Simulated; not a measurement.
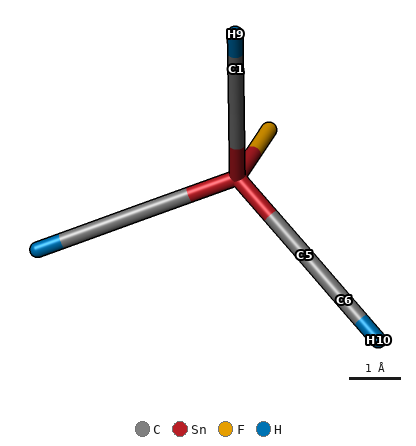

*The structure as given in the input (stick view, seen at a tilt; atoms are numbered from 1 in the order of the input). Sticks mark near contacts.*

Bond lengths as drawn: C–C 1.20 Å, C–H 1.07 Å, C–Sn 2.06 Å and F–Sn 1.91 Å.

**C6H3FSn: single-point calculation**

C6H3FSn, SMILES C#[C][Sn]([F])([C]#C)[C]#C, set up with RKS M06-2X-d3bj/def2-TZVP.

The geometry comes from this level: PBE0-D4/def2-TZVP.

## The input
```yaml
crystal:
  periodic: [false, false, false]
  atoms:
    - {symbol: C, position_ang: [-1.047837, 0.547710, 2.914883]}
    - {symbol: C, position_ang: [-0.851748, 0.294566, 1.753754]}
    - {symbol: Sn, position_ang: [-0.497189, -0.133675, -0.225234]}
    - {symbol: F, position_ang: [-2.192280, -0.565470, -0.987975]}
    - {symbol: C, position_ang: [0.203338, 1.492208, -1.269849]}
    - {symbol: C, position_ang: [0.623052, 2.445524, -1.874646]}
    - {symbol: C, position_ang: [0.682526, -1.798809, -0.472276]}
    - {symbol: C, position_ang: [1.382442, -2.769156, -0.611168]}
    - {symbol: H, position_ang: [-1.226198, 0.771042, 3.942387]}
    - {symbol: H, position_ang: [0.990737, 3.289622, -2.412943]}
    - {symbol: H, position_ang: [1.998556, -3.630662, -0.736335]}
basis:
  gaussian: {orbitals: def2-TZVP}
hamiltonian: {xc: {name: M06-2X}, dispersion: d3bj}
accuracy: high
output: {forces: true}
```

Run on 4 threads of Intel Xeon @ 2.50GHz, 180 GiB of memory available, shared host.

Launched with:
```bash
dft run in.yaml --threads 4 --pin off --events-out ev --progress --plain --max-ram 11315MiB
```

## The program's output
```
Error: YAML parse error: error: line 17 column 19: hamiltonian.xc: no functional is named "M06-2X"; the names, which are not case-sensitive, are SVWN5, SPW92, PBE, PBE0, PBEsol, revPBE, revPBE0, RPBE, rPW86-PBE, HSE06, wPBEh, LC-wPBE, HISS, HF, BLYP, B3LYP, B3LYP5, BHLYP, CAM-B3LYP, r2SCAN, r2SCANh, r2SCAN0, r2SCAN50, B97, wB97, wB97X, wB97X-V, B97M-V, wB97M-V, B2PLYP, B2GP-PLYP, PBE0-DH, PBE-QIDH
  --> <input>:17:19
   |
15 | basis:
16 |   gaussian: {orbitals: def2-TZVP}
17 | hamiltonian: {xc: {name: M06-2X}, dispersion: d3bj}
   |                   ^ hamiltonian.xc: no functional is named "M06-2X"; the names, which are not case-sensitive, are SVWN5, SPW92, PBE, PBE0, PBEsol, revPBE, revPBE0, RPBE, rPW86-PBE, HSE06, wPBEh, LC-wPBE, HISS, HF, BLYP, B3LYP, B3LYP5, BHLYP, CAM-B3LYP, r2SCAN, r2SCANh, r2SCAN0, r2SCAN50, B97, wB97, wB97X, wB97X-V, B97M-V, wB97M-V, B2PLYP, B2GP-PLYP, PBE0-DH, PBE-QIDH
18 | accuracy: high
19 | output: {forces: true}
   |
```

## What the run reported

| quantity | value |
| --- | --- |
| outcome | refused by the program |

## Diagnosis

A setting was made wrong on purpose: method. The program refused the input: “YAML parse error: error: line 17 column 19: hamiltonian.xc: no functional is named "M06-2X" …”

Run time: the run behind this (11 atoms in its input) lasted 0.05 s of wall time on 4 threads of Intel Xeon at 2.5 GHz. The machine was shared, and the program was a development build.
